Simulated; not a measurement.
# The network of 64SiO₂–25Y₂O₃–11Al₂O₃ (mol %) glass

A 64SiO₂–25Y₂O₃–11Al₂O₃ (mol %) glass at 3.57 g/cm³. 164 atoms were melted at 5000 K with the pair potential of Pedone and co-workers (2006) and cooled to 300 K at 100 K/ps; then Y took the place of Er. After that cell and atoms were relaxed with r²SCAN, which took the density from 3.46 to 3.57 g/cm³.

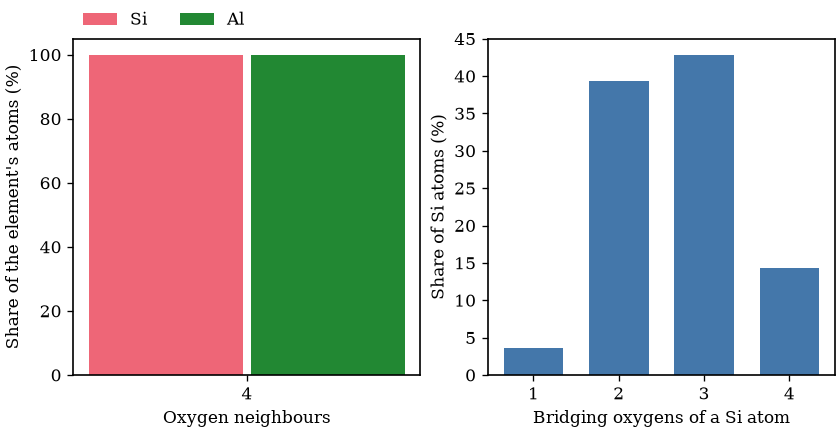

All 28 Si atoms have four oxygen neighbours. All 10 Al atoms have four oxygen neighbours. Bonds to Y aren't counted here. An oxygen bridges where it is bound to two or more Si or Al atoms: 52 of the 104 oxygens do, 47 hang on one such atom and 5 on none. On average a Si atom has 2.68 bridging oxygens. Neighbouring units (each a Si or Al atom with its oxygens) share one corner each, never an edge.

Unless a measurement is named, the values are calculated.

Cost of the run (cell relaxation, r2SCAN, Y11Al5Si14O52, 164 atoms, k-mesh 1×1×1, cutoff 500 eV): 59 min of wall time on 4 threads of Arm Neoverse V1, shared host.
